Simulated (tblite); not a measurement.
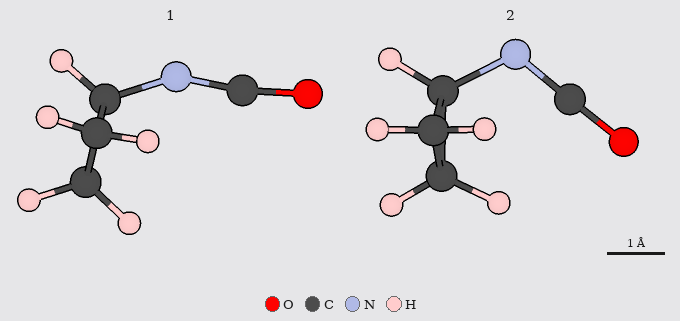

Two geometries of C₄H₅NO, drawn at one scale. One is the start of a relaxation, the other its converged end. Style: ball-and-stick. Shown at a tilt.

The calculation used GFN2-xTB geometry optimisation, gas phase in tblite. 

Question: Which geometry has the lower energy?

Answer: Structure 1 is the relaxed one. The O atom moves most after the best rigid fit: 0.96 Å. Largest moves by element: O 0.96 Å, H 0.63 Å, N 0.46 Å, C 0.30 Å. Near-neighbour distances that change, for instance: C–N 1.276 → 1.188 Å, C–O 1.243 → 1.160 Å, C–N 1.460 → 1.395 Å, C–H 1.122 → 1.079 Å. Bond angles that change, for instance: C–N–C 115.3° → 145.7°, O–C–N 178.7° → 169.6°, C–C–H 111.0° → 118.5°. Groups turn about C–N by about 40°. Over 57 geometry steps the energy falls by 1.199 eV.

The GFN2-xTB geometry optimisation behind this (11 atoms in its input) took 0.17 s on one thread of Arm Neoverse V2, with a peak memory of 0.18 GiB. The host was shared with other jobs.
